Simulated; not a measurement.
# Slab bands of 1T-BiTeBr, single, part 2 of 3

Aim: the slab bands of 1T-BiTeBr, single, with their weight on the outer layers.

Plane-wave DFT, PBE-D3(BJ), built-in PAW (the session's first sound run).

So far. Step 2 (Relaxation): The lattice constant a goes from 4.296 to 4.271 Å.

## (3) Bands and layer weights

This step: plane-wave DFT, PBE, built-in PAW.

The bands of the relaxed layer, with projections on the atoms.

The cell differs from the one that the last finished run ended in (c 37.211 → 20.610 Å).

Contents of input.yaml:

```yaml
crystal:
  lattice:
    - [4.2708459381, 0.0, 0.0]
    - [-2.135422969, 3.698661078, 0.0]
    - [0.0, 0.0, 20.6101756138]
  atoms:
    - { symbol: Br, position: [0.6666666667, 0.3333333333, 0.4124176406] }
    - { symbol: Bi, position: [0.0, 0.0, 0.5015751853] }
    - { symbol: Te, position: [0.3333333333, 0.6666666667, 0.5875823594] }
kpoints:
  mp_grid: { grid: [12, 12, 1] }
  band_path:
    path: [[0, 0, 0], [0.5, 0, 0], [0.33333333, 0.33333333, 0], [0, 0, 0]]
    npoints: 24
hamiltonian:
  xc: pbe
scf:
  occupations: { method: fermi_dirac, width: 0.05 }
  convergence: { dr2_threshold: 1.0e-09 }
efield:
  axis: 3
  dipole_correction: true
  ramp_position: 0.97
  ramp_width: 0.06
output:
  fatbands: true
  dos: { projected: true, e_range: [-8, 5] }
  write_potential: true
  write_density: true
  volumetric_format: npy
  elf: true
```

Run with:

```sh
> dft run input.yaml --threads 2 --pin off --max-ram 3072MiB --backend cpu --events-out ev --progress --plain --runs-dir out
```

Numbers of over 12 decimals in the logs are rounded to 6 here.

The log of the run:

```text
[...]
Crystal: 3 atoms, lattice volume = 325.567 Å³
Basis set: ecut = 420 eV, 6351 PW (Γ)
Bands: 23, of which v1, the nominal top of the filled ones, is band 19 counted from 1 (18 counted from 0)
Symmetry: 6 space group operations
[...]
k-points: 19 of 144 (time reversal used)
[...]
SCF iter   1: F=—  HF=-22161.181679 eV  |F-HF|=—  |Δ(HF+E_count)|=         —  Δρ=1.52e-3  dr2=1.07e-1  ethr=1.77e-3  p=0.113 e·Å  D=6.27e-2 V/Å  ΔV_dip=-1.29 eV  dr2_dipole=3.67e-2  V_vac-E_F(+/−)=4.51/5.80 eV  ⟨swp⟩=9.6  Hψ=2667  notcnv=0
efield: sawtooth ramp at fractional position 0.9700 (set: `efield.ramp_position`, or a place that a band, a saddle search or an elastic batch's reference lends), width 0.0600; the density the first Hamiltonian is built on has a dipole p = 0.113 e·Å; the dipole correction subtracts the counter field D = 6.27e-2 V/Å, which shifts the + side's vacuum level by -1.29 eV against the − side's; the planar-averaged density in the ramp window peaks in size at 5.1e-6 e/Å³
[...]
SCF iter   2: F=—  HF=-22161.222875 eV  |F-HF|=—  |Δ(HF+E_count)|=   4.12e-2  Δρ=3.72e-3  dr2=4.64e-1  ethr=2.82e-4  p=0.019 e·Å  D=1.04e-2 V/Å  ΔV_dip=-0.21 eV  dr2_dipole=1.24e-1  V_vac-E_F(+/−)=5.06/5.28 eV  ⟨swp⟩=4.3  Hψ=1093  notcnv=0  recentre
[...]
SCF iter  10: F=-22161.172547 eV  HF=-22161.172547 eV  |F-HF|=9.09e-11  |Δ(HF+E_count)|=  2.51e-10  Δρ=1.02e-7  dr2=1.19e-10  ethr=2.63e-12  p=0.069 e·Å  D=3.85e-2 V/Å  ΔV_dip=-0.79 eV  dr2_dipole=1.31e-11  V_vac-E_F(+/−)=4.78/5.57 eV  ⟨swp⟩=3.0  Hψ=954  notcnv=0
SCF 1 converged in 10 iterations: F = -22161.172547 eV  dr2 = 1.19e-10
[...]
NSCF: frozen V_eff on 73 k-points
efield: sawtooth ramp at fractional position 0.9700 (kept from the solve that this one continues, or follows in the run), width 0.0600; the density the first Hamiltonian is built on has a dipole p = 0.069 e·Å; the dipole correction subtracts the counter field D = 3.85e-2 V/Å, which shifts the + side's vacuum level by -0.79 eV against the − side's; the planar-averaged density in the ramp window peaks in size at 3.5e-6 e/Å³
[...]
SCF converged after 10 iterations
Free energy (F): -22161.172547 eV
[...]
Internal energy: -22161.172547 eV  (E = F + TS)
E sigma→0 (E₀):  -22161.172547 eV
Fermi energy:    -1.317042 eV
Dipole field:    D = 0.038495 V/Å  (p = 0.069260 e·Å, saw-weighted, corrected)
Work function:   Φ+ = 4.7793 eV   Φ− = 5.5726 eV
Levels:          The Fermi level and band energies are counted from a zero that moves with the ramp; work functions are not
[...]
--- Band table (eV; the first three rows and the last of 19) ---
  k-point 0: bands = [... 15 lower, -3.7547, -2.6553, -2.4057, -2.4057, -0.5184, 0.4007, 0.4007, 2.9807]
  k-point 1: bands = [... 15 lower, -3.8225, -2.9446, -2.4673, -2.3351, -0.1721, 0.3798, 0.5125, 3.0750]
  k-point 2: bands = [... 15 lower, -3.9997, -3.3345, -2.6091, -2.2872, -0.0276, 0.7675, 0.8706, 3.2876]
  k-point 18: bands = [... 15 lower, -5.2995, -3.5825, -3.2561, -2.7282, 0.6981, 1.5273, 1.7860, 4.9671]
```

Wall time 33 s (2 threads of Arm Neoverse V1, shared host); peak memory 0.66 GiB.

Numbers from this step:

```
dipole along the normal            : 0.06926 e·Å
gap along the path                 : 1.729 eV
smallest direct gap along the path : 1.887 eV
step between the vacuum levels     : -0.7934 eV
ionisation energy, upper face      : 5.710 eV
electron affinity, upper face      : 3.981 eV
ionisation energy, lower face      : 6.503 eV
gap, the smaller of path and mesh  : 1.729 eV
```

The density of states has structure finer than the step of the table below, so its rows give means over 0.5 eV, whole bins alone (the curve runs from -8 to 2.78 eV). Peaks (eV: height): -2.27: 7.94, -2.17: 10.8, -2.10: 14.4, -1.94: 14.2, -1.39: 7.80, 2.04: 13.2, 2.43: 15.4.

Table of density of states by energy, zero at the Fermi level of the run, which the smearing sets inside the gap; means over each step:

```
energy (eV)  density of states (states/eV a cell)
       -5.0                                     0
       -4.5                                  2.12
       -4.0                                  2.17
       -3.5                                  4.02
       -3.0                                  2.58
       -2.5                                  1.70
       -2.0                                  6.23
       -1.5                                  4.05
       -1.0                                  1.89
       -0.5                                     0
        0.0                                     0
        0.5                                     0
        1.0                                 0.165
        1.5                                  1.89
        2.0                                  3.76
        2.5                                  4.36
```

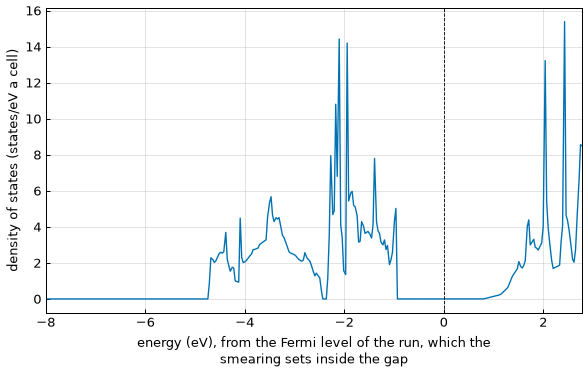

Density of states, plotted against energy.

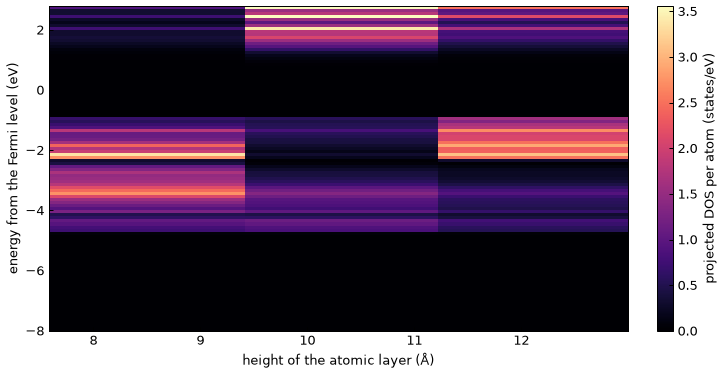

Projected DOS per atom over height of the atomic layer and energy from the Fermi level. Layers: Br Bi Te from below.

Electronic bands along the path, in eV, zero at the Fermi level of the run, which the smearing sets inside the gap:

```
point  band 16  band 17  band 18  band 19  band 20  band 21  band 22  band 23
    Γ    -2.44    -1.34    -1.09    -1.09     0.80     1.72     1.72     4.30
    M    -3.30    -2.19    -1.74    -1.69     1.66     2.60     2.64     4.44
    K    -3.98    -2.27    -1.94    -1.41     2.02     2.84     3.10     6.28
    Γ    -2.44    -1.34    -1.09    -1.09     0.80     1.72     1.72     4.30
```

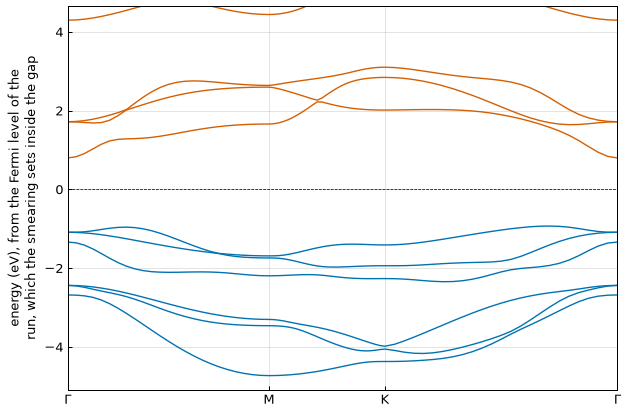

Electronic bands along the path; lines of filled and empty bands in two colours.

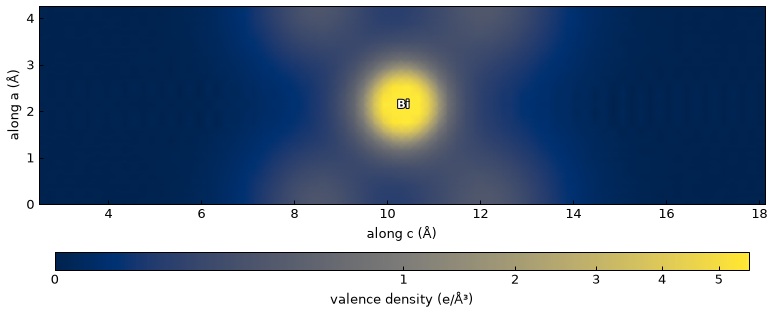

Valence density in the ca plane at fractional y = 0.000, with atoms of Bi within 0.2 Å of it. It is the smooth field of the valence electrons, not physical close to the nuclei. The map starts off the cell's origin, so that atoms lie inside it. The colour scale is stretched toward low values. The far vacuum is left out of the map.

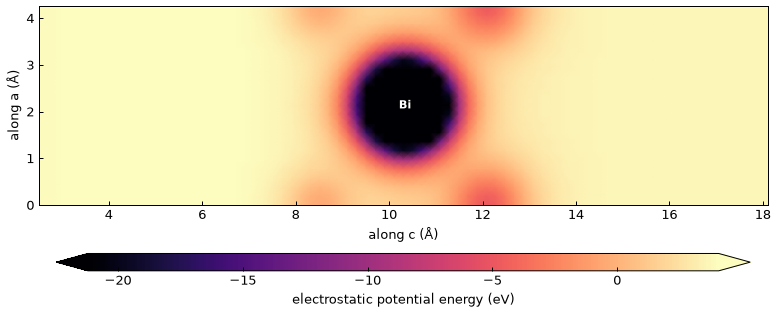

Electrostatic potential energy in the ca plane at fractional y = 0.000, with atoms of Bi within 0.2 Å of it. With pseudopotentials it is smooth inside the atoms' cores, unlike the true potential. The map starts off the cell's origin, so that atoms lie inside it. The far vacuum is left out of the map.

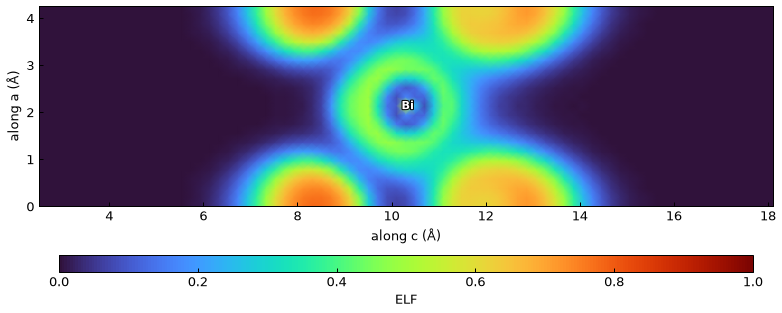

ELF in the ca plane at fractional y = 0.000, with atoms of Bi within 0.2 Å of it. It is the smooth field of the valence electrons, not physical close to the nuclei. The map starts off the cell's origin, so that atoms lie inside it. The far vacuum is left out of the map.

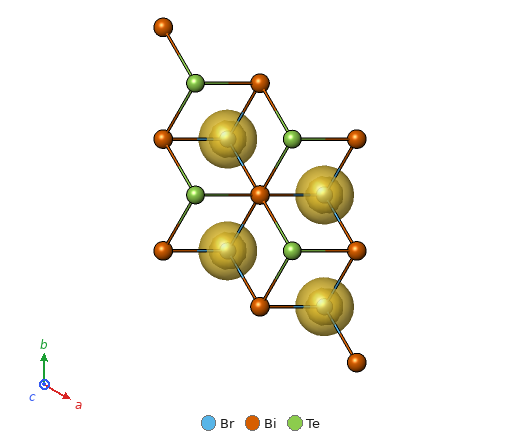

Surface of ELF = 0.82. 2×2×1 cells are drawn.

The gap is 1.73 eV, with the valence edge 5.71 eV and the conduction edge 3.98 eV under the upper vacuum level. Spin-orbit coupling is still left out here.

## (4) With spin-orbit coupling

This step: plane-wave DFT, PBE, fully relativistic PAW with spin-orbit coupling.

Heavy atoms split their bands by spin-orbit coupling, so the bands are run again with fully relativistic files.

input.yaml, the sections that differ from step 3:

```yaml
hamiltonian:
  xc: pbe
  pseudopotentials: { kind: paw_fr }
magnetization:
  noncollinear: true
  spin_orbit: true
scf:
  occupations: { method: fermi_dirac, width: 0.05 }
  convergence: { dr2_threshold: 1.0e-08 }
output:
  fatbands: true
  write_potential: true
  write_density: true
  volumetric_format: npy
kpoints:
  mp_grid: { grid: [12, 12, 1] }
  band_path:
    path: [[0, 0, 0], [0.5, 0, 0], [0.33333333, 0.33333333, 0], [0, 0, 0]]
    npoints: 14
# crystal, efield: as in step 3
```

The log of the run:

```text
[...]
non-collinear run that drives no moment, with spin-orbit: no starting moment large enough to seed its density (crystal.atoms[].spin), no starting occupations that ask for one, no magnetisation constraint and no magnetic field, so the semilocal B_xc is pinned to zero
Crystal: 3 atoms, lattice volume = 325.567 Å³
Basis set: ecut = 420 eV, 6351 PW (Γ)
Bands: 46, of which v1, the nominal top of the filled ones, is band 38 counted from 1 (37 counted from 0)
Symmetry: 6 space group operations + 6 with time reversal
[...]
k-points: 19 of 144 (time reversal used)
Projection manifold: j_resolved (fully-relativistic pseudo-atomic orbitals)
[...]
SCF iter   1: F=—  HF=-22206.177426 eV  |F-HF|=—  |Δ(HF+E_count)|=         —  Δρ=1.16e-2  dr2=1.18e0  dr2_m=0.00e0 (ungated)  ethr=3.10e-3  |M|=0.00e0 ∫|m|=0.00e0 μB  |m|>n=0.0e0 m-floor=0.0e0 τ_xc=0.0e0  β_m=0.30  p=-0.000 e·Å  D=-2.37e-7 V/Å  ΔV_dip=0.00 eV  dr2_dipole=5.04e-2  V_vac-E_F(+/−)=5.29/5.29 eV  ⟨swp⟩=13.1  Hψ=5103  notcnv=0  defer=1
[...]
spin=Noncollinear: Resta preconditioning applied to the charge; magnetization (m_x, m_y, m_z) channels mix plain (no charge-response kernel on spin).
SCF iter   2: F=—  HF=-22205.932921 eV  |F-HF|=—  |Δ(HF+E_count)|=   2.45e-1  Δρ=6.55e-3  dr2=2.40e-1  dr2_m=0.00e0 (ungated)  ethr=3.10e-3  |M|=0.00e0 ∫|m|=0.00e0 μB  |m|>n=0.0e0 m-floor=0.0e0 τ_xc=0.0e0  β_m=0.39  p=0.063 e·Å  D=3.52e-2 V/Å  ΔV_dip=-0.72 eV  dr2_dipole=3.94e-4  V_vac-E_F(+/−)=5.20/5.92 eV  ⟨swp⟩=2.9  Hψ=1228  notcnv=0  defer=29
[...]
SCF iter  10: F=-22205.904684 eV  HF=-22205.904684 eV  |F-HF|=8.80e-10  |Δ(HF+E_count)|=   1.47e-8  Δρ=5.91e-7  dr2=3.30e-9  dr2_m=0.00e0 (ungated)  ethr=2.63e-11  |M|=0.00e0 ∫|m|=0.00e0 μB  |m|>n=0.0e0 m-floor=0.0e0 τ_xc=0.0e0  p=0.083 e·Å  D=4.60e-2 V/Å  ΔV_dip=-0.95 eV  dr2_dipole=6.07e-10  V_vac-E_F(+/−)=4.95/5.90 eV  ⟨swp⟩=14.4  Hψ=3267  notcnv=0
SCF 1 converged in 10 iterations: F = -22205.904684 eV  dr2 = 3.30e-9
[...]
SCF converged after 10 iterations
Magnetization: |M| = 0.0000 μB,  M = (+0.0000, +0.0000, +0.0000) μB
Absolute magnetization: 0.0000 μB (∫|m|)
  site 0: m = (+0.0000, +0.0000, +0.0000) μB, |m| = 0.0000 μB  (R = 1.27 Å)
  site 1: m = (+0.0000, +0.0000, +0.0000) μB, |m| = 0.0000 μB  (R = 1.25 Å)
  site 2: m = (+0.0000, +0.0000, +0.0000) μB, |m| = 0.0000 μB  (R = 1.25 Å)
Free energy (F): -22205.904684 eV
[...]
Internal energy: -22205.904677 eV  (E = F + TS)
E sigma→0 (E₀):  -22205.904681 eV
Entropy (-TS):   -0.000007 eV (-0.002 meV/atom)
Fermi energy:    -1.580792 eV
Dipole field:    D = 0.045982 V/Å  (p = 0.082730 e·Å, saw-weighted, corrected)
Work function:   Φ+ = 4.9502 eV   Φ− = 5.8979 eV
[...]
--- Band table (eV; the first three rows and the last of 19) ---
  k-point 0: bands = [... 34 lower, -2.3401, -2.3401, -2.0722, -2.0722, -1.1955, -1.1955, 0.3622, 0.3622, ... 4 higher]
  k-point 1: bands = [... 34 lower, -2.7445, -2.3897, -2.1279, -2.1073, -0.9510, -0.8533, 0.5259, 0.5712, ... 4 higher]
  k-point 2: bands = [... 34 lower, -2.8117, -2.6484, -2.1906, -2.1661, -0.6690, -0.4766, 0.7194, 0.9960, ... 4 higher]
  k-point 18: bands = [... 34 lower, -3.3119, -3.2586, -2.7366, -2.6569, 0.0750, 0.7336, 1.0284, 1.9140, ... 4 higher]
```

It took 2.5 min on 2 threads; peak memory 1.4 GiB.

This step gave:

* dipole along the normal: 0.08273 e·Å
* gap along the path: 0.8655 eV
* smallest direct gap along the path: 0.8767 eV
* step between the vacuum levels: -0.9477 eV
* ionisation energy, upper face: 5.430 eV
* electron affinity, upper face: 4.565 eV
* ionisation energy, lower face: 6.378 eV
* gap, the smaller of path and mesh: 0.8655 eV

The electronic bands at the labelled points (eV, zero at the Fermi level of the run, which the smearing sets inside the gap):

```
point  band 35  band 36  band 37  band 38  band 39  band 40  band 41  band 42
    Γ    -0.76    -0.76    -0.49    -0.49     0.39     0.39     1.94     1.94
    M    -1.57    -1.57    -1.22    -1.22     1.51     1.51     2.83     2.83
    K    -1.73    -1.68    -1.16    -1.08     1.66     2.31     2.61     3.49
    Γ    -0.76    -0.76    -0.49    -0.49     0.39     0.39     1.94     1.94
```

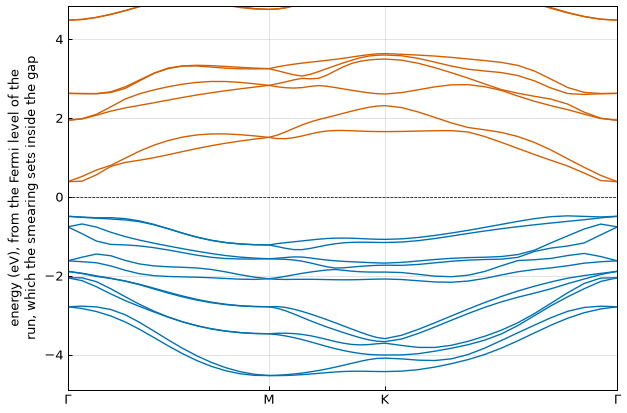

Electronic bands along the path; lines of filled and empty bands in two colours.

The gap is 0.87 eV, with the valence edge 5.43 eV and the conduction edge 4.56 eV under the upper vacuum level.

(Part 2 of 3 ends here.)

[Logs are printed without paths, hosts, clocks, repeated set-up lines and the standing remarks that a program may print on its own settings, such as how far it seeks lower states.]

[Hosts, paths, dates, database ids (printed as entryN), source tags and the programs' standing remarks are cut or masked in the printed files.]

[Maps of the electrostatic potential energy from the program leave out the sawtooth potential of an applied field or a dipole correction, so their vacuum need not be flat; planar profiles and work functions include it.]
